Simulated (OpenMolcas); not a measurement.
# A workflow on GeH2O (germanium oxide (geo))

We compute a single-point energy (HF/ANO-RCC-MB), then the vertical excitations (CASSCF(4,4)/ANO-RCC-VDZP), then the vertical excitations (CASPT2(4,4)/ANO-RCC-VDZP) of GeH2O (germanium oxide (geo)). 

The results are computed with OpenMolcas 26.06.

## Step 1: The molecule

GeH2O: 4 atoms, total charge 0, spin state singlet. SMILES: `[O]=[GeH2]`. Geometry: a GFN2-xTB relaxation, a rough one for these elements and not checked as a minimum.

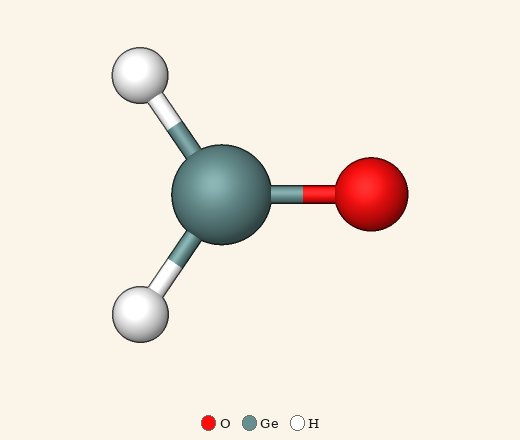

The structure, seen from a chosen angle (oxygen red, germanium teal, hydrogen white).

## Step 2: The energy at HF/ANO-RCC-MB (DKH2) (run 1)

Contents of struct.xyz:

```xyz
4

O     -0.057340    -0.939430     1.305970
Ge    -0.001210    -0.020580     0.028630
H     -1.112200     0.070350    -1.011580
H      1.170750     0.889670    -0.323020
```

Contents of step1.input:

```
&GATEWAY
COORD=struct.xyz
BASIS=ANO-RCC-MB
GROUP=NoSym
&SEWARD
&SCF
PRORBITALS=1 1
```

On the command line:

```bash
export MOLCAS_MEM=1860
pymolcas step1.input > step1.log
```

Standard output (excerpt; [...] marks lines left out):

```text
--- Start Module: gateway ---
[...]
--- Stop Module: gateway /rc=_RC_ALL_IS_WELL_ ---
--- Start Module: seward ---
[...]
      Basis functions           25
--- Stop Module: seward /rc=_RC_ALL_IS_WELL_ ---
[...]
--- Start Module: scf ---
[...]
       Convergence after  10 Iterations
[...]
::    Total SCF energy                              -2172.9077127201
[...]
      Total spin, S                                     0.0000000000
[...]
      Total electronic charge=   42.000000
      Total            charge=   -0.000000
[...]
      Dipole Moment (debye):
      Origin of the operator (angstrom)=   -0.0103   -0.1695    0.2356
                   X=  1.1453E-01               Y=  1.8655E+00               Z= -2.5928E+00           Total=  3.1962E+00
      Quadrupole Moment (debye*angstrom):
[...]
--- Stop Module: scf /rc=_RC_ALL_IS_WELL_ ---
[...]
```

It took 2.3 s on 1 thread of Arm Neoverse V2, shared host; peak memory 0.42 GiB.

## Step 3: The excited states at CASSCF(4,4)/ANO-RCC-VDZP (DKH2, RICD fitting, 3 states averaged) (run 2)

struct.xyz is that of step 2.

Contents of step2.inp:

```
* GeH2O CASSCF

&GATEWAY
  Coord = struct.xyz
  Basis = ANO-RCC-MB
  Group = NoSym

&SEWARD

&RASSCF
  FileOrb = $CurrDir/step1.ScfOrb
  Spin = 1
  Nactel = 4 0 0
  Inactive = 19
  Ras2 = 4
  CIRoot = 3 3 1
  OrbListing = Nothing
>>> COPY $Project.RunFile RUNFIL1
>>> COPY $Project.RasOrb INPORB

&GATEWAY
  Coord = struct.xyz
  Basis = ANO-RCC-VDZP
  Group = NoSym
  RICD

&SEWARD
>>> COPY $Project.RunFile RUNFIL2

&EXPBAS

&RASSCF
  FileOrb = $Project.ExpOrb
  Spin = 1
  Nactel = 4 0 0
  Inactive = 19
  Ras2 = 4
  CIRoot = 3 3 1
  OrbListing = Nothing
  OrbAppear = Compact
```

On the command line:

```bash
export MOLCAS_MEM=1860
pymolcas step2.inp > step2.log
```

Standard output (excerpt; [...] marks lines left out):

```text
--- Start Module: gateway ---
[...]
--- Stop Module: gateway /rc=_RC_ALL_IS_WELL_ ---
[...]
      Basis functions           25
[...]
      Number of active orbitals                  4
[...]
      Spin quantum number                      0.0
[...]
      Active orbitals                            4
[...]
      Number of CSFs                            20
[...]
      Number of root(s) required                 3
[...]
      Convergence after 15 iterations
[...]
      printout of CI-coefficients larger than  0.05 for root  1
      energy=   -2172.952249
      conf/sym  1111     Coeff  Weight
             1  2200  -0.89827 0.80688
             2  2ud0   0.35936 0.12914
             6  2020   0.25063 0.06281
[...]
      Natural orbitals and occupation numbers for root  1
      sym 1:   1.998398   1.813993   0.186121   0.001488
      Natural orbitals and occupation numbers for root  2
      sym 1:   1.000000   1.999397   0.999903   0.000700
      Natural orbitals and occupation numbers for root  3
      sym 1:   1.000701   1.947278   0.052722   0.999299
      ************************************************************************************************************************
      *                                                    Final results                                                     *
[...]
::    RASSCF root number  1 Total energy:  -2172.95224857
::    RASSCF root number  2 Total energy:  -2172.85310173
::    RASSCF root number  3 Total energy:  -2172.68359951
[...]
      Basis functions           51
[...]
--- Start Module: expbas ---
[...]
      Convergence after 35 iterations
[...]
      Natural orbitals and occupation numbers for root  1
      sym 1:   1.967557   1.913363   0.086710   0.032369
      Natural orbitals and occupation numbers for root  2
      sym 1:   0.999836   1.999236   1.000333   0.000595
      Natural orbitals and occupation numbers for root  3
      sym 1:   1.901076   1.625678   0.375119   0.098126
      ************************************************************************************************************************
      *                                                    Final results                                                     *
[...]
::    RASSCF root number  1 Total energy:  -2173.09865371
::    RASSCF root number  2 Total energy:  -2172.97238764
::    RASSCF root number  3 Total energy:  -2172.86632200
[...]
      Total electronic charge=   42.000000
      Total            charge=   -0.000000
[...]
```

It took 9.3 s on 1 thread of Arm Neoverse V2, shared host; peak memory 0.42 GiB.

The roots found:

```
excited state  energy (eV)
            1        3.436
            2        6.322
```

## Step 4: The vertical excitations at CASPT2(4,4)/ANO-RCC-VDZP (DKH2, RICD fitting, ipea shift 0.25 Eh, pt2 variant MS, 3 states averaged) (run 3)

struct.xyz is that of step 3.

Contents of step3.inp:

```
&GATEWAY
 COORD
 struct.xyz
 BASIS
 ANO-RCC-VDZP
 GROUP
 NoSym
 RICD

&SEWARD

&RASSCF
 FILEORB
 $CurrDir/step2.RasOrb
 SPIN
 1
 NACTEL
 4 0 0
 INACTIVE
 19
 RAS2
 4
 CIROOT
 3 3 1
 ORBLISTING
 Nothing
 ORBAPPEAR
 Compact

&CASPT2
 MULTISTATE
 all
 IMAGINARY
 0.2

&RASSI
 NROFJOBIPHS
 1 all
 IPHNAMES
 JOBMIX
 EJOB
```

On the command line:

```bash
export MOLCAS_MEM=1860
pymolcas step3.inp > step3.log
```

Standard output (excerpt; [...] marks lines left out):

```text
[...]
      Basis functions           51
[...]
      Number of active orbitals                  4
[...]
      Spin quantum number                      0.0
[...]
      Active orbitals                            4
[...]
      Number of CSFs                            20
[...]
      Number of root(s) required                 3
[...]
      Convergence after  4 iterations
[...]
      printout of CI-coefficients larger than  0.05 for root  1
      energy=   -2173.098653
      conf/sym  1111     Coeff  Weight
             1  2200  -0.83974 0.70516
             2  2ud0   0.51535 0.26558
             5  u20d   0.09658 0.00933
             6  2020   0.05029 0.00253
            10  udud   0.06743 0.00455
            14  0202   0.07495 0.00562
[...]
      Natural orbitals and occupation numbers for root  1
      sym 1:   1.967557   1.913362   0.086711   0.032369
      Natural orbitals and occupation numbers for root  2
      sym 1:   0.999836   1.999236   1.000333   0.000595
      Natural orbitals and occupation numbers for root  3
      sym 1:   1.901073   1.625678   0.375120   0.098129
      ************************************************************************************************************************
      *                                                    Final results                                                     *
[...]
::    RASSCF root number  1 Total energy:  -2173.09865333
::    RASSCF root number  2 Total energy:  -2172.97238797
[...]
      Total electronic charge=   42.000000
      Total            charge=   -0.000000
[...]
      Dipole Moment (debye):
      Origin of the operator (angstrom)=   -0.0103   -0.1695    0.2356
                   X=  1.1051E-01               Y=  1.8311E+00               Z= -2.5467E+00           Total=  3.1386E+00
      Quadrupole Moment (debye*angstrom):
[...]
::    MS-CASPT2 Root  3     Total energy:  -2173.11379550
[...]
::    RASSI State    1     Total energy:   -2173.34296291102964
::    RASSI State    2     Total energy:   -2173.20073908570885
::    RASSI State    3     Total energy:   -2173.11379549554931
[...]
  SPIN-FREE ENERGIES:
  (Shifted by EMIN (a.u.) =      -2173.3429629110)
 SF State       Relative EMIN(au)   Rel lowest level(eV)    D:o, cm**(-1)
     1             0.0000000000        0.0000000000              0.0000
     2             0.1422238253        3.8701074442          31214.5216
     3             0.2291674155        6.2359630576          50296.4340
[...]
```

Run time: 5.4 s. Hardware: 1 thread of Arm Neoverse V2, shared host; peak memory 0.24 GiB.

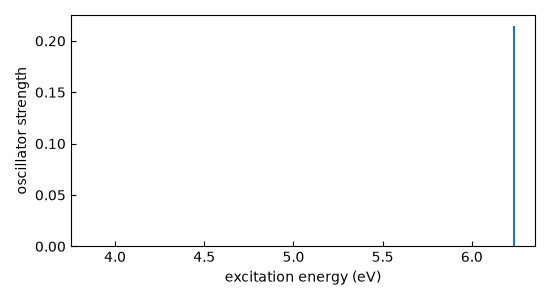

Vertical excitations as sticks.

The roots found:

```
excited state  energy (eV)  strength
            1        3.870    0.0000
            2        6.236    0.2145
```

## Step 5: Outcome

```
                                                                          quantity           value
                                                run 1, HF/ANO-RCC-MB: total energy  -2172.90771 Eh
                                               run 1, HF/ANO-RCC-MB: dipole moment          3.20 D
                                                 run 1, HF/ANO-RCC-MB: HOMO energy       -11.94 eV
                                                 run 1, HF/ANO-RCC-MB: LUMO energy         1.35 eV
                                               run 1, HF/ANO-RCC-MB: HOMO–LUMO gap        13.29 eV
                  run 2, CASSCF(4,4)/ANO-RCC-VDZP: energy of the lowest of 3 roots  -2173.09865 Eh
                   run 2, CASSCF(4,4)/ANO-RCC-VDZP: dipole moment (CASSCF density)          3.53 D
run 2, CASSCF(4,4)/ANO-RCC-VDZP: lowest excitation energy within this active space         3.44 eV
                  run 3, CASPT2(4,4)/ANO-RCC-VDZP: energy of the lowest of 3 roots  -2173.34296 Eh
                   run 3, CASPT2(4,4)/ANO-RCC-VDZP: dipole moment (CASSCF density)          3.53 D
run 3, CASPT2(4,4)/ANO-RCC-VDZP: lowest excitation energy within this active space         3.87 eV
```

**Reading.** Mulliken charges (run 1, HF/ANO-RCC-MB) run from -0.70 on O1 to +0.79 on Ge2. The brightest of the 2 transitions from the ground state lies at 6.24 eV (199 nm, f = 0.214); the lowest, at 3.87 eV, has f = 0.000.
